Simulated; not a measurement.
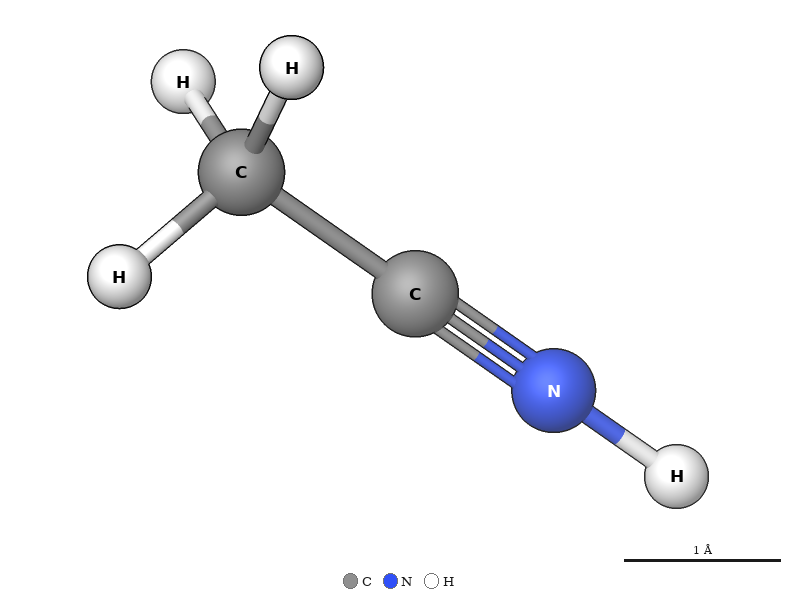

Starting geometry of the run.

Input:

```yaml
crystal:
  periodic: [false, false, false]
  atoms:
    - {symbol: C, position_ang: [-0.704541, 0.532546, -0.285445]}
    - {symbol: C, position_ang: [0.378987, -0.286458, 0.153544]}
    - {symbol: N, position_ang: [1.242203, -0.938948, 0.503274]}
    - {symbol: H, position_ang: [-1.503765, -0.109608, -0.668741]}
    - {symbol: H, position_ang: [-0.348913, 1.199216, -1.077351]}
    - {symbol: H, position_ang: [-1.071889, 1.120992, 0.561210]}
    - {symbol: H, position_ang: [2.007918, -1.517749, 0.813498]}
basis:
  gaussian: {orbitals: def2-SVP}
total_charge: 1
hamiltonian: {xc: {name: r2SCAN}}
md: {timestep: 1 fs, n_steps: 30, ensemble: nvt_nose_hoover, temperature: 500, initial_velocities: maxwell_boltzmann, seed: 858}
```

Command:

```sh
dft run in.yaml --threads 2 --pin off --events-out ev --progress --plain --max-ram 32768MiB --backend cpu
```

Output (its end):

```
mean field -3615.70711235 eV, -132.8747855645 hartree, gradient 2.4e-5 eV, S^2 0.000000; 1 other end points of the search recorded, 0 dependent functions left out
the calculation of the forces begins
reference -3615.70711883 eV, -132.8747858027 hartree; 11, 11 occupied and 51, 51 virtual orbitals, 720 factors
md step    30: t =    30.00 fs  T =   227.1 K  F+E_penalty+E_count = -3615.70711235 eV  E_kin = 0.146763 eV  conserved = -3615.56641064 eV  (26 SCF iters)
Total energy: -3615.70711883 eV, -132.8747858027 hartree
Atom 0 at    -0.693118     0.507631    -0.287029 Å, force     0.012512     2.072313    -0.643056 eV/Å
Atom 1 at     0.421550    -0.226320     0.150307 Å, force    -0.615791     0.387526    -0.848325 eV/Å
Atom 2 at     1.215069    -0.964603     0.502912 Å, force     0.416787    -0.058202     0.209049 eV/Å
Atom 3 at    -1.445547    -0.178409    -0.596506 Å, force    -1.041720    -1.066626    -0.335270 eV/Å
Atom 4 at    -0.607221     1.282580    -1.108981 Å, force     0.702410    -0.863125     0.521434 eV/Å
Atom 5 at    -1.066113     1.083069     0.552994 Å, force    -0.341628     0.232953     0.710698 eV/Å
Atom 6 at     1.936013    -1.557598     0.843585 Å, force     0.867430    -0.704838     0.385470 eV/Å
Dipole moment:     0.105177    -0.081988     0.065903 e Å
```

Self-consistency was reached.

Cost: the run behind this (7 atoms in its input) needed 43 s (wall time) on 2 threads (processor not recorded). The program was a development build.
